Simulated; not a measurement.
# H₂O₃Si···H₂: what the fields show

```yaml
atoms:
  - { symbol: Si, position_ang: [-0.6982, -0.0939, -0.0568] }
  - { symbol: H, position_ang: [1.8133, -0.6903, -0.4510] }
  - { symbol: O, position_ang: [-1.2712, -1.4814, -0.2161] }
  - { symbol: H, position_ang: [1.3842, -1.3004, -0.5510] }
  - { symbol: O, position_ang: [-0.5352, 1.0180, -1.2110] }
  - { symbol: O, position_ang: [-0.2115, 0.6100, 1.3207] }
  - { symbol: H, position_ang: [-0.1976, 1.8759, -0.9416] }
  - { symbol: H, position_ang: [-0.2840, 0.0619, 2.1068] }
```

The product side of a reaction path; geometry: PBE0-D4/def2-TZVP.

Computed with RKS PBE0-D4/def2-TZVPP.

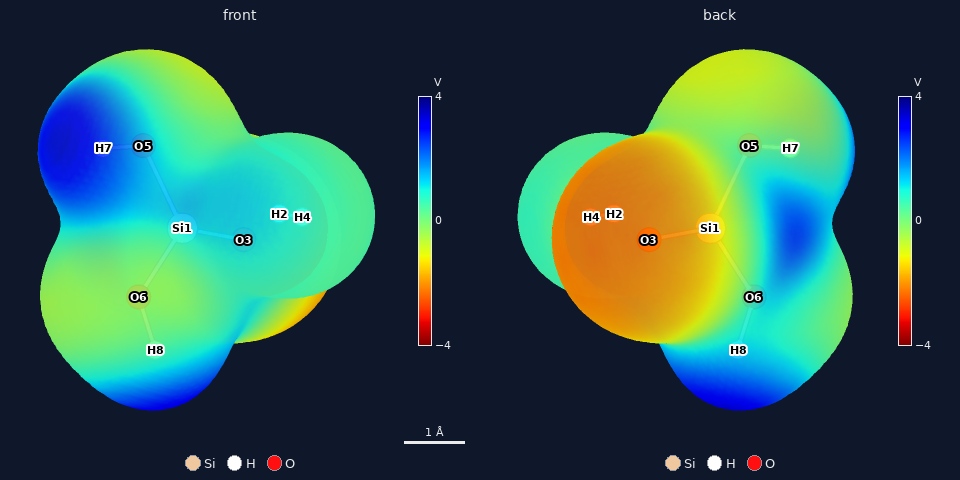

Figure 1. The electrostatic potential painted on the density surface at 0.002 e/bohr³, seen from the front and from behind; red is negative and blue positive.

> Describe the electrostatic potential map.

The most negative region (about −2.3 V) lies over O3, the most positive (about +3.3 V) over H7 and H8. O3 is a likely acceptor of a hydrogen bond.

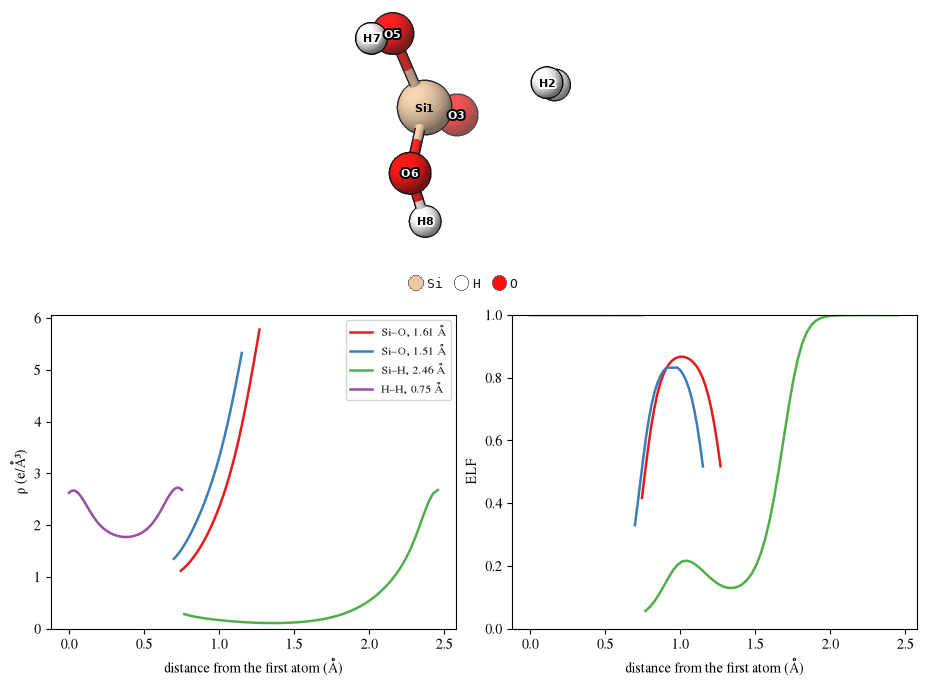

Figure 2. Total electron density and electron localisation function along straight lines between neighbouring atoms. The curves leave out the atomic cores. The structure is drawn too.

> What can be read from the curves?

Si–O (1.61 Å): ρ is about 1.3 e/Å³ halfway; the ELF peaks at about 0.85 between the atoms (a short, strongly polar bond).
Si–O (1.51 Å): ρ at the midpoint is about 1.6 e/Å³; the ELF peaks at about 0.85 between the atoms, as expected for a polar covalent bond.
Si1···H4 (2.46 Å): the density falls to about 0.11 e/Å³ on the way; the ELF climbs to about 1 towards the hydrogen, as it does in any bond to H.
H–H (0.75 Å): ρ at the midpoint is about 1.8 e/Å³; the ELF peaks at about 1 between the atoms.

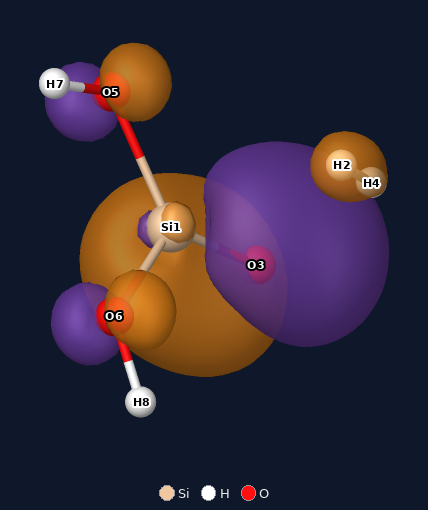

Figure 3. The HOMO−1 at ±0.1 Å⁻³ᐟ² (orange and purple are the two phases), seen across its widest extent.

> Describe this orbital and give its energy.

Its weight (Hirshfeld) is mainly on O3 (about 75 %) and Si1 (about 20 %). Its energy is −8.49 eV.

Run time: the PBE0-D4/def2-TZVPP run behind this (8 atoms in its input) took 3 s on 2 threads of Intel Xeon Platinum 8259CL. Launch command: `dft run in.yaml --threads 2 --pin off --events-out ev --progress --plain --max-ram 4352MiB`. The host was shared, so the time is rough. The program was a development build.
